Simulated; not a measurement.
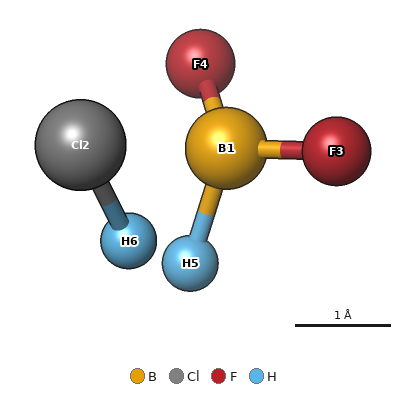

Figure 1. The starting structure (ball-and-stick view, seen at an oblique angle; atoms are numbered from 1 in the order of the input).

## BH2ClF2: molecular dynamics (part 1 of 5)

System: BH2ClF2.
Method: RHF/def2-SVP.

It belongs to a series of runs on one base structure; here: dynamics from the highest image of the converged band. Figures and captions count atoms from 1; the log counts them from 0 in places.

### Log
```
Engine: dft, aarch64-unknown-linux-gnu
Functional definition: HF
  exchange = exact_x
  correlation = 0
728 factors; integrals over basis functions are off by at most 4.0e-4 eV
mean field evaluation 1: about -18608.9419 eV, gradient 3.3e1 eV
mean field evaluation 2: about -18609.0655 eV, gradient 3.3e1 eV
mean field evaluation 4: about -18611.2738 eV, gradient 2.2e0 eV
mean field evaluation 8: about -18611.2990 eV, gradient 1.2e-1 eV
mean field -18611.29910480 eV, -683.9526269097 hartree, gradient 4.1e-5 eV, S^2 0.000000; 0 other end points of the search recorded, 0 dependent functions left out
the calculation of the forces begins
reference -18611.29910480 eV, -683.9526269097 hartree; 21, 21 occupied and 49, 49 virtual orbitals, 728 factors
md step     0: t =     0.00 fs  T =   100.0 K  F+E_penalty+E_count = -18611.29910480 eV  E_kin = 0.051704 eV  conserved = -18611.24740080 eV  (36 SCF iters)
these checks for a lower state are left out or cut short: starts, cluster_reference, orbital_swaps, neighbouring_geometries, increment
728 factors; integrals over basis functions are off by at most 4.0e-4 eV
mean field evaluation 16: about -18611.2966 eV, gradient 1.1e0 eV
mean field -18611.29880487 eV, -683.9526158876 hartree, gradient 2.6e-5 eV, S^2 0.000000; 0 other end points of the search recorded, 0 dependent functions left out
the calculation of the forces begins
reference -18611.29880487 eV, -683.9526158876 hartree; 21, 21 occupied and 49, 49 virtual orbitals, 728 factors
md step     1: t =     0.50 fs  T =    99.4 K  F+E_penalty+E_count = -18611.29880487 eV  E_kin = 0.051406 eV  conserved = -18611.24739929 eV  (37 SCF iters)
[... from here on the SCF iterations and repeated set-up lines of each step are left out, up to the last step ...]
md step     2: t =     1.00 fs  T =    97.7 K  F+E_penalty+E_count = -18611.29792700 eV  E_kin = 0.050532 eV  conserved = -18611.24739533 eV  (37 SCF iters)
md step     3: t =     1.50 fs  T =    95.0 K  F+E_penalty+E_count = -18611.29653352 eV  E_kin = 0.049144 eV  conserved = -18611.24738920 eV  (37 SCF iters)
md step     4: t =     2.00 fs  T =    91.6 K  F+E_penalty+E_count = -18611.29472132 eV  E_kin = 0.047340 eV  conserved = -18611.24738133 eV  (37 SCF iters)
md step     5: t =     2.50 fs  T =    87.5 K  F+E_penalty+E_count = -18611.29261514 eV  E_kin = 0.045243 eV  conserved = -18611.24737223 eV  (37 SCF iters)
md step     6: t =     3.00 fs  T =    83.2 K  F+E_penalty+E_count = -18611.29035951 eV  E_kin = 0.042997 eV  conserved = -18611.24736245 eV  (37 SCF iters)
md step     7: t =     3.50 fs  T =    78.8 K  F+E_penalty+E_count = -18611.28811016 eV  E_kin = 0.040758 eV  conserved = -18611.24735247 eV  (36 SCF iters)
md step     8: t =     4.00 fs  T =    74.8 K  F+E_penalty+E_count = -18611.28602612 eV  E_kin = 0.038683 eV  conserved = -18611.24734270 eV  (36 SCF iters)
md step     9: t =     4.50 fs  T =    71.4 K  F+E_penalty+E_count = -18611.28426319 eV  E_kin = 0.036930 eV  conserved = -18611.24733339 eV  (36 SCF iters)
md step    10: t =     5.00 fs  T =    68.9 K  F+E_penalty+E_count = -18611.28296998 eV  E_kin = 0.035645 eV  conserved = -18611.24732459 eV  (37 SCF iters)
md step    11: t =     5.50 fs  T =    67.6 K  F+E_penalty+E_count = -18611.28228713 eV  E_kin = 0.034971 eV  conserved = -18611.24731609 eV  (36 SCF iters)
md step    12: t =     6.00 fs  T =    67.8 K  F+E_penalty+E_count = -18611.28235044 eV  E_kin = 0.035043 eV  conserved = -18611.24730743 eV  (37 SCF iters)
md step    13: t =     6.50 fs  T =    69.6 K  F+E_penalty+E_count = -18611.28329818 eV  E_kin = 0.036000 eV  conserved = -18611.24729786 eV  (37 SCF iters)
md step    14: t =     7.00 fs  T =    73.5 K  F+E_penalty+E_count = -18611.28528286 eV  E_kin = 0.037997 eV  conserved = -18611.24728636 eV  (36 SCF iters)
md step    15: t =     7.50 fs  T =    79.7 K  F+E_penalty+E_count = -18611.28848725 eV  E_kin = 0.041216 eV  conserved = -18611.24727161 eV  (37 SCF iters)
md step    16: t =     8.00 fs  T =    88.8 K  F+E_penalty+E_count = -18611.29314485 eV  E_kin = 0.045893 eV  conserved = -18611.24725227 eV  (37 SCF iters)
md step    17: t =     8.50 fs  T =   101.2 K  F+E_penalty+E_count = -18611.29956324 eV  E_kin = 0.052336 eV  conserved = -18611.24722685 eV  (37 SCF iters)
md step    18: t =     9.00 fs  T =   117.9 K  F+E_penalty+E_count = -18611.30814932 eV  E_kin = 0.060956 eV  conserved = -18611.24719374 eV  (36 SCF iters)
md step    19: t =     9.50 fs  T =   139.8 K  F+E_penalty+E_count = -18611.31943391 eV  E_kin = 0.072282 eV  conserved = -18611.24715225 eV  (59 SCF iters)
md step    20: t =    10.00 fs  T =   168.2 K  F+E_penalty+E_count = -18611.33408765 eV  E_kin = 0.086985 eV  conserved = -18611.24710299 eV  (37 SCF iters)
md step    21: t =    10.50 fs  T =   204.8 K  F+E_penalty+E_count = -18611.35291805 eV  E_kin = 0.105869 eV  conserved = -18611.24704938 eV  (36 SCF iters)
md step    22: t =    11.00 fs  T =   251.1 K  F+E_penalty+E_count = -18611.37682745 eV  E_kin = 0.129828 eV  conserved = -18611.24699950 eV  (36 SCF iters)
md step    23: t =    11.50 fs  T =   308.9 K  F+E_penalty+E_count = -18611.40670400 eV  E_kin = 0.159735 eV  conserved = -18611.24696909 eV  (35 SCF iters)
md step    24: t =    12.00 fs  T =   379.5 K  F+E_penalty+E_count = -18611.44320842 eV  E_kin = 0.196226 eV  conserved = -18611.24698262 eV  (35 SCF iters)
md step    25: t =    12.50 fs  T =   462.9 K  F+E_penalty+E_count = -18611.48643440 eV  E_kin = 0.239361 eV  conserved = -18611.24707317 eV  (35 SCF iters)
md step    26: t =    13.00 fs  T =   557.4 K  F+E_penalty+E_count = -18611.53546213 eV  E_kin = 0.288189 eV  conserved = -18611.24727286 eV  (35 SCF iters)
md step    27: t =    13.50 fs  T =   658.3 K  F+E_penalty+E_count = -18611.58794669 eV  E_kin = 0.340357 eV  conserved = -18611.24759003 eV  (35 SCF iters)
md step    28: t =    14.00 fs  T =   758.4 K  F+E_penalty+E_count = -18611.64007156 eV  E_kin = 0.392097 eV  conserved = -18611.24797408 eV  (35 SCF iters)
md step    29: t =    14.50 fs  T =   849.2 K  F+E_penalty+E_count = -18611.68736257 eV  E_kin = 0.439078 eV  conserved = -18611.24828425 eV  (34 SCF iters)
md step    30: t =    15.00 fs  T =   925.3 K  F+E_penalty+E_count = -18611.72674017 eV  E_kin = 0.478427 eV  conserved = -18611.24831287 eV  (35 SCF iters)
md step    31: t =    15.50 fs  T =   989.3 K  F+E_penalty+E_count = -18611.75939263 eV  E_kin = 0.511485 eV  conserved = -18611.24790749 eV  (35 SCF iters)
md step    32: t =    16.00 fs  T =  1055.0 K  F+E_penalty+E_count = -18611.79265117 eV  E_kin = 0.545487 eV  conserved = -18611.24716407 eV  (35 SCF iters)
md step    33: t =    16.50 fs  T =  1144.4 K  F+E_penalty+E_count = -18611.83822570 eV  E_kin = 0.591720 eV  conserved = -18611.24650546 eV  (35 SCF iters)
md step    34: t =    17.00 fs  T =  1275.6 K  F+E_penalty+E_count = -18611.90597556 eV  E_kin = 0.659535 eV  conserved = -18611.24644100 eV  (35 SCF iters)
md step    35: t =    17.50 fs  T =  1449.9 K  F+E_penalty+E_count = -18611.99676905 eV  E_kin = 0.749636 eV  conserved = -18611.24713355 eV  (35 SCF iters)
md step    36: t =    18.00 fs  T =  1648.1 K  F+E_penalty+E_count = -18612.10036923 eV  E_kin = 0.852134 eV  conserved = -18611.24823571 eV  (34 SCF iters)
md step    37: t =    18.50 fs  T =  1839.9 K  F+E_penalty+E_count = -18612.20050202 eV  E_kin = 0.951311 eV  conserved = -18611.24919129 eV  (34 SCF iters)
md step    38: t =    19.00 fs  T =  1998.5 K  F+E_penalty+E_count = -18612.28294594 eV  E_kin = 1.033301 eV  conserved = -18611.24964497 eV  (34 SCF iters)
md step    39: t =    19.50 fs  T =  2110.7 K  F+E_penalty+E_count = -18612.34088801 eV  E_kin = 1.091313 eV  conserved = -18611.24957473 eV  (34 SCF iters)
md step    40: t =    20.00 fs  T =  2178.4 K  F+E_penalty+E_count = -18612.37547721 eV  E_kin = 1.126315 eV  conserved = -18611.24916205 eV  (34 SCF iters)
md step    41: t =    20.50 fs  T =  2213.8 K  F+E_penalty+E_count = -18612.39325267 eV  E_kin = 1.144633 eV  conserved = -18611.24861929 eV  (34 SCF iters)
md step    42: t =    21.00 fs  T =  2233.6 K  F+E_penalty+E_count = -18612.40293844 eV  E_kin = 1.154839 eV  conserved = -18611.24809943 eV  (35 SCF iters)
md step    43: t =    21.50 fs  T =  2253.9 K  F+E_penalty+E_count = -18612.41301870 eV  E_kin = 1.165334 eV  conserved = -18611.24768479 eV  (34 SCF iters)
md step    44: t =    22.00 fs  T =  2287.9 K  F+E_penalty+E_count = -18612.43034502 eV  E_kin = 1.182934 eV  conserved = -18611.24741089 eV  (35 SCF iters)
md step    45: t =    22.50 fs  T =  2344.5 K  F+E_penalty+E_count = -18612.45947535 eV  E_kin = 1.212184 eV  conserved = -18611.24729135 eV  (34 SCF iters)
md step    46: t =    23.00 fs  T =  2427.4 K  F+E_penalty+E_count = -18612.50238378 eV  E_kin = 1.255051 eV  conserved = -18611.24733252 eV  (35 SCF iters)
md step    47: t =    23.50 fs  T =  2535.2 K  F+E_penalty+E_count = -18612.55831943 eV  E_kin = 1.310782 eV  conserved = -18611.24753712 eV  (35 SCF iters)
md step    48: t =    24.00 fs  T =  2661.0 K  F+E_penalty+E_count = -18612.62376355 eV  E_kin = 1.375867 eV  conserved = -18611.24789618 eV  (35 SCF iters)
md step    49: t =    24.50 fs  T =  2793.3 K  F+E_penalty+E_count = -18612.69259951 eV  E_kin = 1.444227 eV  conserved = -18611.24837289 eV  (34 SCF iters)
md step    50: t =    25.00 fs  T =  2916.3 K  F+E_penalty+E_count = -18612.75674116 eV  E_kin = 1.507860 eV  conserved = -18611.24888074 eV  (34 SCF iters)
md step    51: t =    25.50 fs  T =  3013.8 K  F+E_penalty+E_count = -18612.80753103 eV  E_kin = 1.558262 eV  conserved = -18611.24926931 eV  (34 SCF iters)
md step    52: t =    26.00 fs  T =  3072.7 K  F+E_penalty+E_count = -18612.83807579 eV  E_kin = 1.588729 eV  conserved = -18611.24934684 eV  (34 SCF iters)
md step    53: t =    26.50 fs  T =  3089.1 K  F+E_penalty+E_count = -18612.84613148 eV  E_kin = 1.597163 eV  conserved = -18611.24896861 eV  (56 SCF iters)
md step    54: t =    27.00 fs  T =  3071.4 K  F+E_penalty+E_count = -18612.83620067 eV  E_kin = 1.588020 eV  conserved = -18611.24818045 eV  (34 SCF iters)
md step    55: t =    27.50 fs  T =  3039.4 K  F+E_penalty+E_count = -18612.81881661 eV  E_kin = 1.571511 eV  conserved = -18611.24730521 eV  (34 SCF iters)
md step    56: t =    28.00 fs  T =  3015.5 K  F+E_penalty+E_count = -18612.80594173 eV  E_kin = 1.559132 eV  conserved = -18611.24680933 eV  (34 SCF iters)
md step    57: t =    28.50 fs  T =  3012.3 K  F+E_penalty+E_count = -18612.80446748 eV  E_kin = 1.557500 eV  conserved = -18611.24696753 eV  (34 SCF iters)
md step    58: t =    29.00 fs  T =  3026.4 K  F+E_penalty+E_count = -18612.81241804 eV  E_kin = 1.564784 eV  conserved = -18611.24763394 eV  (36 SCF iters)
md step    59: t =    29.50 fs  T =  3041.4 K  F+E_penalty+E_count = -18612.82092650 eV  E_kin = 1.572550 eV  conserved = -18611.24837650 eV  (36 SCF iters)
md step    60: t =    30.00 fs  T =  3039.2 K  F+E_penalty+E_count = -18612.82018996 eV  E_kin = 1.571367 eV  conserved = -18611.24882253 eV  (36 SCF iters)
md step    61: t =    30.50 fs  T =  3009.2 K  F+E_penalty+E_count = -18612.80475354 eV  E_kin = 1.555902 eV  conserved = -18611.24885175 eV  (36 SCF iters)
md step    62: t =    31.00 fs  T =  2952.8 K  F+E_penalty+E_count = -18612.77526117 eV  E_kin = 1.526696 eV  conserved = -18611.24856476 eV  (37 SCF iters)
md step    63: t =    31.50 fs  T =  2879.7 K  F+E_penalty+E_count = -18612.73706093 eV  E_kin = 1.488929 eV  conserved = -18611.24813218 eV  (38 SCF iters)
md step    64: t =    32.00 fs  T =  2804.4 K  F+E_penalty+E_count = -18612.69766685 eV  E_kin = 1.449971 eV  conserved = -18611.24769594 eV  (38 SCF iters)
md step    65: t =    32.50 fs  T =  2741.1 K  F+E_penalty+E_count = -18612.66458168 eV  E_kin = 1.417245 eV  conserved = -18611.24733703 eV  (36 SCF iters)
md step    66: t =    33.00 fs  T =  2701.7 K  F+E_penalty+E_count = -18612.64398667 eV  E_kin = 1.396894 eV  conserved = -18611.24709252 eV  (36 SCF iters)
md step    67: t =    33.50 fs  T =  2694.4 K  F+E_penalty+E_count = -18612.64011290 eV  E_kin = 1.393137 eV  conserved = -18611.24697555 eV  (36 SCF iters)
md step    68: t =    34.00 fs  T =  2723.1 K  F+E_penalty+E_count = -18612.65496282 eV  E_kin = 1.407965 eV  conserved = -18611.24699749 eV  (36 SCF iters)
md step    69: t =    34.50 fs  T =  2786.9 K  F+E_penalty+E_count = -18612.68811828 eV  E_kin = 1.440947 eV  conserved = -18611.24717091 eV  (37 SCF iters)
md step    70: t =    35.00 fs  T =  2880.0 K  F+E_penalty+E_count = -18612.73657521 eV  E_kin = 1.489076 eV  conserved = -18611.24749933 eV  (37 SCF iters)
md step    71: t =    35.50 fs  T =  2991.6 K  F+E_penalty+E_count = -18612.79472115 eV  E_kin = 1.546760 eV  conserved = -18611.24796163 eV  (36 SCF iters)
md step    72: t =    36.00 fs  T =  3106.6 K  F+E_penalty+E_count = -18612.85471265 eV  E_kin = 1.606221 eV  conserved = -18611.24849125 eV  (36 SCF iters)
md step    73: t =    36.50 fs  T =  3208.0 K  F+E_penalty+E_count = -18612.90759469 eV  E_kin = 1.658644 eV  conserved = -18611.24895119 eV  (35 SCF iters)
md step    74: t =    37.00 fs  T =  3280.8 K  F+E_penalty+E_count = -18612.94544284 eV  E_kin = 1.696296 eV  conserved = -18611.24914716 eV  (35 SCF iters)
md step    75: t =    37.50 fs  T =  3317.7 K  F+E_penalty+E_count = -18612.96430205 eV  E_kin = 1.715399 eV  conserved = -18611.24890331 eV  (37 SCF iters)
md step    76: t =    38.00 fs  T =  3323.8 K  F+E_penalty+E_count = -18612.96674180 eV  E_kin = 1.718531 eV  conserved = -18611.24821067 eV  (36 SCF iters)
md step    77: t =    38.50 fs  T =  3316.1 K  F+E_penalty+E_count = -18612.96189968 eV  E_kin = 1.714549 eV  conserved = -18611.24735031 eV  (36 SCF iters)
md step    78: t =    39.00 fs  T =  3316.2 K  F+E_penalty+E_count = -18612.96140008 eV  E_kin = 1.714591 eV  conserved = -18611.24680938 eV  (36 SCF iters)
md step    79: t =    39.50 fs  T =  3337.4 K  F+E_penalty+E_count = -18612.97249615 eV  E_kin = 1.725554 eV  conserved = -18611.24694258 eV  (36 SCF iters)
md step    80: t =    40.00 fs  T =  3375.9 K  F+E_penalty+E_count = -18612.99315316 eV  E_kin = 1.745486 eV  conserved = -18611.24766717 eV  (36 SCF iters)
md step    81: t =    40.50 fs  T =  3413.0 K  F+E_penalty+E_count = -18613.01319855 eV  E_kin = 1.764665 eV  conserved = -18611.24853365 eV  (36 SCF iters)
md step    82: t =    41.00 fs  T =  3426.2 K  F+E_penalty+E_count = -18613.02059282 eV  E_kin = 1.771501 eV  conserved = -18611.24909133 eV  (35 SCF iters)
md step    83: t =    41.50 fs  T =  3401.5 K  F+E_penalty+E_count = -18613.00784655 eV  E_kin = 1.758686 eV  conserved = -18611.24916018 eV  (33 SCF iters)
md step    84: t =    42.00 fs  T =  3338.0 K  F+E_penalty+E_count = -18612.97469971 eV  E_kin = 1.725870 eV  conserved = -18611.24882974 eV  (35 SCF iters)
md step    85: t =    42.50 fs  T =  3246.6 K  F+E_penalty+E_count = -18612.92691354 eV  E_kin = 1.678610 eV  conserved = -18611.24830312 eV  (37 SCF iters)
md step    86: t =    43.00 fs  T =  3143.9 K  F+E_penalty+E_count = -18612.87328812 eV  E_kin = 1.625526 eV  conserved = -18611.24776259 eV  (34 SCF iters)
md step    87: t =    43.50 fs  T =  3047.2 K  F+E_penalty+E_count = -18612.82286808 eV  E_kin = 1.575550 eV  conserved = -18611.24731817 eV  (34 SCF iters)
md step    88: t =    44.00 fs  T =  2971.1 K  F+E_penalty+E_count = -18612.78317030 eV  E_kin = 1.536155 eV  conserved = -18611.24701570 eV  (34 SCF iters)
md step    89: t =    44.50 fs  T =  2925.3 K  F+E_penalty+E_count = -18612.75937705 eV  E_kin = 1.512511 eV  conserved = -18611.24686584 eV  (34 SCF iters)
md step    90: t =    45.00 fs  T =  2915.1 K  F+E_penalty+E_count = -18612.75409286 eV  E_kin = 1.507224 eV  conserved = -18611.24686913 eV  (34 SCF iters)
md step    91: t =    45.50 fs  T =  2940.3 K  F+E_penalty+E_count = -18612.76729693 eV  E_kin = 1.520269 eV  conserved = -18611.24702745 eV  (36 SCF iters)
md step    92: t =    46.00 fs  T =  2995.9 K  F+E_penalty+E_count = -18612.79631933 eV  E_kin = 1.548979 eV  conserved = -18611.24734012 eV  (36 SCF iters)
md step    93: t =    46.50 fs  T =  3071.5 K  F+E_penalty+E_count = -18612.83589913 eV  E_kin = 1.588113 eV  conserved = -18611.24778633 eV  (36 SCF iters)
md step    94: t =    47.00 fs  T =  3153.1 K  F+E_penalty+E_count = -18612.87858656 eV  E_kin = 1.630288 eV  conserved = -18611.24829895 eV  (37 SCF iters)
md step    95: t =    47.50 fs  T =  3224.4 K  F+E_penalty+E_count = -18612.91587200 eV  E_kin = 1.667131 eV  conserved = -18611.24874092 eV  (37 SCF iters)
md step    96: t =    48.00 fs  T =  3271.4 K  F+E_penalty+E_count = -18612.94034450 eV  E_kin = 1.691429 eV  conserved = -18611.24891567 eV  (33 SCF iters)
md step    97: t =    48.50 fs  T =  3288.0 K  F+E_penalty+E_count = -18612.94866427 eV  E_kin = 1.700018 eV  conserved = -18611.24864647 eV  (36 SCF iters)
md step    98: t =    49.00 fs  T =  3280.5 K  F+E_penalty+E_count = -18612.94410682 eV  E_kin = 1.696175 eV  conserved = -18611.24793225 eV  (37 SCF iters)
md step    99: t =    49.50 fs  T =  3267.4 K  F+E_penalty+E_count = -18612.93644791 eV  E_kin = 1.689373 eV  conserved = -18611.24707446 eV  (37 SCF iters)
md step   100: t =    50.00 fs  T =  3270.5 K  F+E_penalty+E_count = -18612.93754263 eV  E_kin = 1.690961 eV  conserved = -18611.24658173 eV  (36 SCF iters)
md step   101: t =    50.50 fs  T =  3302.1 K  F+E_penalty+E_count = -18612.95413029 eV  E_kin = 1.707321 eV  conserved = -18611.24680893 eV  (36 SCF iters)
md step   102: t =    51.00 fs  T =  3356.2 K  F+E_penalty+E_count = -18612.98290872 eV  E_kin = 1.735264 eV  conserved = -18611.24764453 eV  (37 SCF iters)
md step   103: t =    51.50 fs  T =  3410.8 K  F+E_penalty+E_count = -18613.01211455 eV  E_kin = 1.763514 eV  conserved = -18611.24860064 eV  (37 SCF iters)
md step   104: t =    52.00 fs  T =  3441.1 K  F+E_penalty+E_count = -18613.02838277 eV  E_kin = 1.779179 eV  conserved = -18611.24920400 eV  (37 SCF iters)
md step   105: t =    52.50 fs  T =  3431.6 K  F+E_penalty+E_count = -18613.02353414 eV  E_kin = 1.774258 eV  conserved = -18611.24927585 eV  (35 SCF iters)
md step   106: t =    53.00 fs  T =  3381.5 K  F+E_penalty+E_count = -18612.99727763 eV  E_kin = 1.748358 eV  conserved = -18611.24891978 eV  (37 SCF iters)
md step   107: t =    53.50 fs  T =  3302.3 K  F+E_penalty+E_count = -18612.95579502 eV  E_kin = 1.707438 eV  conserved = -18611.24835742 eV  (36 SCF iters)
md step   108: t =    54.00 fs  T =  3211.9 K  F+E_penalty+E_count = -18612.90846180 eV  E_kin = 1.660672 eV  conserved = -18611.24778933 eV  (36 SCF iters)
md step   109: t =    54.50 fs  T =  3128.2 K  F+E_penalty+E_count = -18612.86476402 eV  E_kin = 1.617425 eV  conserved = -18611.24733867 eV  (35 SCF iters)
md step   110: t =    55.00 fs  T =  3066.0 K  F+E_penalty+E_count = -18612.83231862 eV  E_kin = 1.585263 eV  conserved = -18611.24705566 eV  (36 SCF iters)
md step   111: t =    55.50 fs  T =  3034.7 K  F+E_penalty+E_count = -18612.81599620 eV  E_kin = 1.569051 eV  conserved = -18611.24694566 eV  (36 SCF iters)
md step   112: t =    56.00 fs  T =  3038.0 K  F+E_penalty+E_count = -18612.81775968 eV  E_kin = 1.570763 eV  conserved = -18611.24699660 eV  (36 SCF iters)
md step   113: t =    56.50 fs  T =  3074.5 K  F+E_penalty+E_count = -18612.83681379 eV  E_kin = 1.589619 eV  conserved = -18611.24719503 eV  (36 SCF iters)
md step   114: t =    57.00 fs  T =  3137.7 K  F+E_penalty+E_count = -18612.86982137 eV  E_kin = 1.622294 eV  conserved = -18611.24752693 eV  (37 SCF iters)
md step   115: t =    57.50 fs  T =  3216.8 K  F+E_penalty+E_count = -18612.91117084 eV  E_kin = 1.663208 eV  conserved = -18611.24796315 eV  (38 SCF iters)
md step   116: t =    58.00 fs  T =  3297.8 K  F+E_penalty+E_count = -18612.95350676 eV  E_kin = 1.705072 eV  conserved = -18611.24843461 eV  (37 SCF iters)
md step   117: t =    58.50 fs  T =  3365.4 K  F+E_penalty+E_count = -18612.98888172 eV  E_kin = 1.740072 eV  conserved = -18611.24880985 eV  (37 SCF iters)
md step   118: t =    59.00 fs  T =  3407.7 K  F+E_penalty+E_count = -18613.01081949 eV  E_kin = 1.761914 eV  conserved = -18611.24890533 eV  (36 SCF iters)
md step   119: t =    59.50 fs  T =  3420.5 K  F+E_penalty+E_count = -18613.01707625 eV  E_kin = 1.768513 eV  conserved = -18611.24856359 eV  (37 SCF iters)
md step   120: t =    60.00 fs  T =  3411.9 K  F+E_penalty+E_count = -18613.01189336 eV  E_kin = 1.764091 eV  conserved = -18611.24780240 eV  (36 SCF iters)
md step   121: t =    60.50 fs  T =  3401.5 K  F+E_penalty+E_count = -18613.00562072 eV  E_kin = 1.758690 eV  conserved = -18611.24693025 eV  (36 SCF iters)
md step   122: t =    61.00 fs  T =  3411.3 K  F+E_penalty+E_count = -18613.01022434 eV  E_kin = 1.763779 eV  conserved = -18611.24644551 eV  (37 SCF iters)
md step   123: t =    61.50 fs  T =  3453.5 K  F+E_penalty+E_count = -18613.03226962 eV  E_kin = 1.785583 eV  conserved = -18611.24668665 eV  (37 SCF iters)
```

Run time: the run behind this (6 atoms in its input) took 1.9 min (wall time) on one thread of Arm Neoverse V2, with a peak memory of 0.11 GiB. Launch command: `dft run input.yaml --threads 1 --pin off --max-ram 2048MiB --backend cpu --events-out ev --progress --plain --runs-dir out`. The host was shared, and the program was a development build.
